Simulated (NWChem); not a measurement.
# Optimise calculation of TiF4 (charge +1)

The run: optimise calculation of TiF4, charge +1, multiplicity 2. Method and program: HF/6-31G*, UHF (NWChem 7.3.0).

The run did not end well. The geometry comes from this level: PBE0-D4/def2-TZVP.

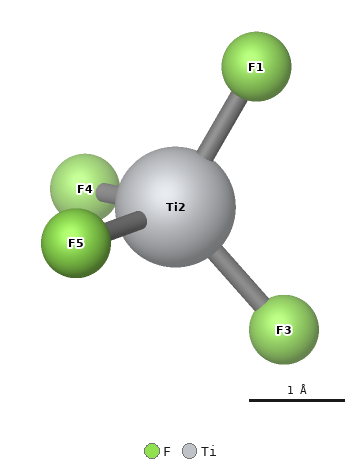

**Figure 1.** The structure (ball-and-stick view, seen at an oblique angle; atoms are numbered from 1 in the order of the input). Sticks mark near contacts. Bond lengths as drawn: F–Ti 1.74 Å.

## Input file
```
echo
start input
memory 2200 mb
charge 1

geometry noautosym
  F        0.175050      -0.756690       1.556510
  Ti      -0.000010       0.000040       0.000020
  F       -1.250130       1.207040       0.079520
  F       -0.427660      -1.200750      -1.183680
  F        1.502740       0.750380      -0.452370
end

basis spherical bse
  * library 6-31G*
end

scf
  doublet
  uhf
  thresh 1e-07
  maxiter 80
  print low
end

driver
  maxiter 60
end

freq
  temp 3 298.15 400 700
end

task scf optimize
task scf frequencies
```

Hardware: 1 thread of Intel Xeon @ 2.50GHz (Skylake/Cascade Lake), 12 GiB of memory available, shared host.

Launched with:
```bash
nwchem input.nw > input.out
```

## The program's output
```
============================== echo of input deck ==============================
echo
start input
memory 2200 mb
charge 1

geometry noautosym
  F        0.175050      -0.756690       1.556510
  Ti      -0.000010       0.000040       0.000020
  F       -1.250130       1.207040       0.079520
  F       -0.427660      -1.200750      -1.183680
  F        1.502740       0.750380      -0.452370
end

basis spherical bse
  * library 6-31G*
end

scf
  doublet
  uhf
  thresh 1e-07
  maxiter 80
  print low
end

driver
  maxiter 60
end

freq
  temp 3 298.15 400 700
end

task scf optimize
task scf frequencies
================================================================================

             Northwest Computational Chemistry Package (NWChem) 7.3.0
             --------------------------------------------------------

           Job information
           ---------------

    nwchem branch   = 7.3.0
    use scalapack   = T
    input           = input.nw
    prefix          = input.
    data base       = ./input.db
    status          = startup
    nproc           =        1

           Memory information
           ------------------

    heap     =     72089598 doubles =      550.0 Mbytes
    stack    =     72089595 doubles =      550.0 Mbytes
    global   =    144179200 doubles =     1100.0 Mbytes (distinct from heap & stack)
    total    =    288358393 doubles =     2200.0 Mbytes
    verify   = yes
    hardfail = no

           Directory information
           ---------------------

  0 permanent = .
  0 scratch   = .

                                NWChem Input Module
                                -------------------

 Scaling coordinates for geometry "geometry" by  1.889725989
 (inverse scale =  0.529177249)

          ------
          auto-z
          ------
  Looking for out-of-plane bends
  no constraints, skipping    0.0000000000000000
  no constraints, skipping    0.0000000000000000

                             Geometry "geometry" -> ""
                             -------------------------

 Output coordinates in angstroms (scale by  1.889725989 to convert to a.u.)

  No.       Tag          Charge          X              Y              Z
 ---- ---------------- ---------- -------------- -------------- --------------
    1 F                    9.0000     0.17505379    -0.75670207     1.55650552
    2 Ti                  22.0000    -0.00000621     0.00002793     0.00001552
    3 F                    9.0000    -1.25012621     1.20702793     0.07951552
    4 F                    9.0000    -0.42765621    -1.20076207    -1.18368448
    5 F                    9.0000     1.50274379     0.75036793    -0.45237448

      Atomic Mass
      -----------

      F                 18.998400
      Ti                45.948000

 Effective nuclear repulsion energy (a.u.)     331.4691724571

            Nuclear Dipole moment (a.u.)
            ----------------------------
        X                 Y               Z
 ---------------- ---------------- ----------------
     0.0000000000     0.0000000000    -0.0000000000

                                Z-matrix (autoz)
                                --------

 Units are Angstrom for bonds and degrees for angles

      Type          Name      I     J     K     L     M      Value
      ----------- --------  ----- ----- ----- ----- ----- ----------
    1 Stretch                  1     2                       1.73953
    2 Stretch                  2     3                       1.73953
    3 Stretch                  2     4                       1.73952
    4 Stretch                  2     5                       1.73952
    5 Bend                     1     2     3               109.46771
    6 Bend                     1     2     4               109.47046
    7 Bend                     1     2     5               109.47581
    8 Bend                     3     2     4               109.47513
    9 Bend                     3     2     5               109.47671
   10 Bend                     4     2     5               109.46150

            XYZ format geometry
            -------------------
     5
 geometry
 F                     0.17505379    -0.75670207     1.55650552
 Ti                   -0.00000621     0.00002793     0.00001552
 F                    -1.25012621     1.20702793     0.07951552
 F                    -0.42765621    -1.20076207    -1.18368448
 F                     1.50274379     0.75036793    -0.45237448

 ==============================================================================
                                internuclear distances
 ------------------------------------------------------------------------------
       center one      |      center two      | atomic units |  angstroms
 ------------------------------------------------------------------------------
    2 Ti               |   1 F                |     3.28723  |     1.73953
    3 F                |   2 Ti               |     3.28724  |     1.73953
    4 F                |   2 Ti               |     3.28721  |     1.73952
    5 F                |   2 Ti               |     3.28721  |     1.73952
 ------------------------------------------------------------------------------
                         number of included internuclear distances:          4
 ==============================================================================

 ==============================================================================
                                 internuclear angles
 ------------------------------------------------------------------------------
        center 1       |       center 2       |       center 3       |  degrees
 ------------------------------------------------------------------------------
    1 F                |   2 Ti               |   3 F                |   109.47
    1 F                |   2 Ti               |   4 F                |   109.47
    1 F                |   2 Ti               |   5 F                |   109.48
    3 F                |   2 Ti               |   4 F                |   109.48
    3 F                |   2 Ti               |   5 F                |   109.48
    4 F                |   2 Ti               |   5 F                |   109.46
 ------------------------------------------------------------------------------
                            number of included internuclear angles:          6
 ==============================================================================

 Summary of "ao basis" -> "" (spherical)
 ------------------------------------------------------------------------------
       Tag                 Description            Shells   Functions and Types
 ---------------- ------------------------------  ------  ---------------------
 *                           6-31G*                   on all atoms

                           NWChem Geometry Optimization
                           ----------------------------

  no constraints, skipping    0.0000000000000000
 maximum gradient threshold         (gmax) =   0.000450
 rms gradient threshold             (grms) =   0.000300
 maximum cartesian step threshold   (xmax) =   0.001800
 rms cartesian step threshold       (xrms) =   0.001200
 fixed trust radius                (trust) =   0.300000
 maximum step size to saddle      (sadstp) =   0.100000
 energy precision                  (eprec) =   1.0D-07
 maximum number of steps          (nptopt) =   60
 initial hessian option           (inhess) =    0
 line search option               (linopt) =    1
 hessian update option            (modupd) =    1
 saddle point option              (modsad) =    0
 initial eigen-mode to follow     (moddir) =    0
 initial variable to follow       (vardir) =    0
 follow first negative mode     (firstneg) =    T
 apply conjugacy                    (opcg) =    F
 source of zmatrix                         =   autoz

          -------------------
          Energy Minimization
          -------------------

 Names of Z-matrix variables
    1              2              3              4              5
    6              7              8              9             10

 Variables with the same non-blank name are constrained to be equal

 Using diagonal initial Hessian
 Scaling for Hessian diagonals: bonds = 1.00  angles = 0.25  torsions = 0.10

          --------
          Step   0
          --------

                         Geometry "geometry" -> "geometry"
                         ---------------------------------

 Output coordinates in angstroms (scale by  1.889725989 to convert to a.u.)

  No.       Tag          Charge          X              Y              Z
 ---- ---------------- ---------- -------------- -------------- --------------
    1 F                    9.0000     0.17505379    -0.75670207     1.55650552
    2 Ti                  22.0000    -0.00000621     0.00002793     0.00001552
    3 F                    9.0000    -1.25012621     1.20702793     0.07951552
    4 F                    9.0000    -0.42765621    -1.20076207    -1.18368448
    5 F                    9.0000     1.50274379     0.75036793    -0.45237448

      Atomic Mass
      -----------

      F                 18.998400
      Ti                45.948000

 Effective nuclear repulsion energy (a.u.)     331.4691724571

            Nuclear Dipole moment (a.u.)
            ----------------------------
        X                 Y               Z
 ---------------- ---------------- ----------------
     0.0000000000     0.0000000000    -0.0000000000

                      Basis "ao basis" -> "ao basis" (spherical)
                      -----
  [basis functions not shown]

 Summary of "ao basis" -> "ao basis" (spherical)
 ------------------------------------------------------------------------------
       Tag                 Description            Shells   Functions and Types
 ---------------- ------------------------------  ------  ---------------------
 F                           6-31G*                  6       14   3s2p1d
 Ti                          6-31G*                 12       34   5s4p2d1f

                                 NWChem SCF Module
                                 -----------------

  ao basis        = "ao basis"
  functions       =    90
  atoms           =     5
  alpha electrons =    29
  beta  electrons =    28
  charge          =   1.00
  wavefunction    = UHF
  input vectors   = atomic
  output vectors  = ./input.movecs
  use symmetry    = F
  symmetry adapt  = F

 Forming initial guess at       0.1s

 Starting SCF solution at       1.8s

  ga_iter_lsolve: convergence stagnant ... aborting solve

      Calculation failed to converge
      ------------------------------

       Final UHF  results
       ------------------

         Total SCF energy =  -1245.834074497631
      One electron energy =  -2360.802516980376
      Two electron energy =    783.499270025644
 Nuclear repulsion energy =    331.469172457101

                       Sz =      0.5000
                 Sz(Sz+1) =      0.7500
                      S^2 =      0.7543

        Time for solution =    521.5s

 ------------------------------------------------------------------------
 scf_gradient: scf energy failed                   0
 ------------------------------------------------------------------------
 ------------------------------------------------------------------------
  current input line :
    34: task scf optimize
 ------------------------------------------------------------------------
 ------------------------------------------------------------------------
 This type of error is most commonly associated with calculations not reaching convergence criteria
 ------------------------------------------------------------------------

0:scf_gradient: scf energy failed:Received an Error in Communication
  Errorcode: -1
```

## Outcome

- outcome: not converged
- basis functions: 90
- wall time: 8.7 min
- peak memory: 0.11 GiB

The run did not converge. Its last values are not results. Notes on the run: scf_gradient: scf energy failed.
